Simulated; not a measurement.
Energy and gradient calculation of C4F6

The run: energy and gradient calculation of C4F6. Method and program: B3LYP/6-31G*, RKS.

The geometry comes from this level: PBE0-D4/def2-TZVP. Figures and captions count atoms from 1; the log counts them from 0 in places.

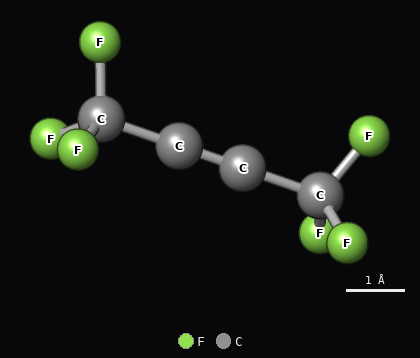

**Figure 1.** The structure as given in the input (ball-and-stick view, seen at a tilt).

**Input file**
```yaml
crystal:
  periodic: [false, false, false]
  atoms:
    - {symbol: F, position_ang: [-0.457930, -2.575180, -1.070930]}
    - {symbol: C, position_ang: [-0.670720, -1.314450, -1.443270]}
    - {symbol: F, position_ang: [-1.976620, -1.159370, -1.652910]}
    - {symbol: F, position_ang: [-0.038990, -1.111400, -2.597850]}
    - {symbol: C, position_ang: [-0.193560, -0.380760, -0.417380]}
    - {symbol: C, position_ang: [0.194700, 0.379780, 0.417740]}
    - {symbol: C, position_ang: [0.670770, 1.314410, 1.443280]}
    - {symbol: F, position_ang: [1.181570, 0.656410, 2.482260]}
    - {symbol: F, position_ang: [-0.326350, 2.077920, 1.886260]}
    - {symbol: F, position_ang: [1.617140, 2.112640, 0.952790]}
basis:
  gaussian: {orbitals: 6-31G_st_-spherical.json}
hamiltonian: {xc: {name: B3LYP}}
accuracy: high
magnetization: {spin_polarized: false, initial_magnetization: 0}
output: {forces: true, orbitals: {seedname: orbitals}}
```

Run as:
```bash
dft run molecule.yaml --threads 1 --pin off --max-ram 3480MiB --events-out events.jsonl --progress --plain --runs-dir runs
```

**What the program printed**
```
Functional definition: B3LYP
  name "B3LYP"
  parameter a0 = 0.2
  parameter ax = 0.72
  parameter ac = 0.81
  exchange = (1 - a0 - ax)*slater_x + ax*b88_x + a0*exact_x
  correlation = (1 - ac)*vwn_rpa_c + ac*lyp_c
3178 factors; integrals over basis functions are off by at most 1.4e-8 eV
mean field evaluation 1: about -20439.6423 eV, gradient 6.1e1 eV
mean field evaluation 2: about -20435.6506 eV, gradient 8.1e1 eV
mean field evaluation 4: about -20445.7175 eV, gradient 2.0e0 eV
mean field evaluation 8: about -20446.0390 eV, gradient 1.3e-1 eV
mean field evaluation 16: about -20446.0391 eV, gradient 3.5e-5 eV
mean field -20446.03906626 eV, -751.3780768621 hartree, gradient 9.5e-9 eV, S^2 0.000000; 0 other end points of the search recorded, 0 dependent functions left out
the calculation of the forces begins
reference -20446.03909592 eV, -751.3780779519 hartree; 39, 39 occupied and 101, 101 virtual orbitals, 3178 factors
Total energy: -20446.03909592 eV, -751.3780779519 hartree
Atom 0 at    -0.457930    -2.575180    -1.070930 Å, force     0.122482    -0.592149     0.221023 eV/Å
Atom 1 at    -0.670720    -1.314450    -1.443270 Å, force     0.118408     0.231226     0.254146 eV/Å
Atom 2 at    -1.976620    -1.159370    -1.652910 Å, force    -0.630785     0.109758    -0.067705 eV/Å
Atom 3 at    -0.038990    -1.111400    -2.597850 Å, force     0.330238     0.133548    -0.536397 eV/Å
Atom 4 at    -0.193560    -0.380760    -0.417380 Å, force    -0.249864    -0.489333    -0.537476 eV/Å
Atom 5 at     0.194700     0.379780     0.417740 Å, force     0.249719     0.489597     0.537406 eV/Å
Atom 6 at     0.670770     1.314410     1.443280 Å, force    -0.118307    -0.231269    -0.253790 eV/Å
Atom 7 at     1.181570     0.656410     2.482260 Å, force     0.236311    -0.359486     0.478593 eV/Å
Atom 8 at    -0.326350     2.077920     1.886260 Å, force    -0.510564     0.345559     0.183699 eV/Å
Atom 9 at     1.617140     2.112640     0.952790 Å, force     0.452361     0.362548    -0.279499 eV/Å
Dipole moment:     0.000140    -0.000124     0.000033 e Å
```

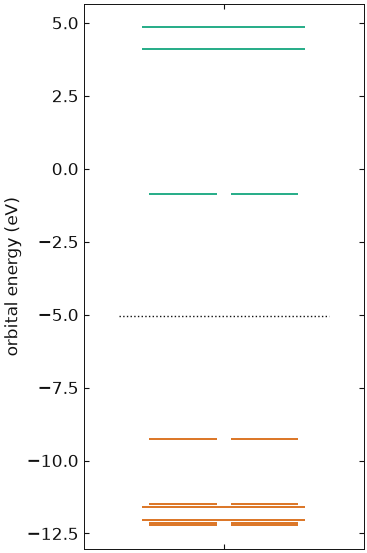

**Figure 2.** Orbital energies near the frontier; the dotted line parts filled from empty levels, and levels within 0.02 eV of each other stand side by side. Highest filled −9.25 eV, lowest empty −0.85 eV, 8.40 eV apart.

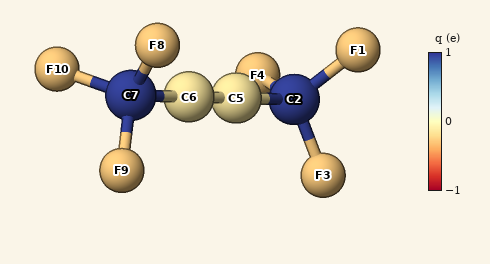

**Figure 3.** Mulliken charges, as the colour of each atom (ball-and-stick view, seen at a tilt; atoms are numbered from 1 in the order of the input; Mulliken charges depend strongly on the basis). By element: F −0.28 and C −0.13 to +0.96 e.

**Summary**

- outcome: converged
- total energy: −751.378078 hartree
- basis functions: 140
- largest force: 0.769 eV/Å
- SCF solution under orbital rotations: stable
- HOMO: −9.25 eV
- LUMO: −0.85 eV
- dipole moment: 0.00 D
- hardware: 1 thread of Arm Neoverse V2, 24 GiB of memory available, shared host
- wall time: 24 s
- peak memory: 0.66 GiB
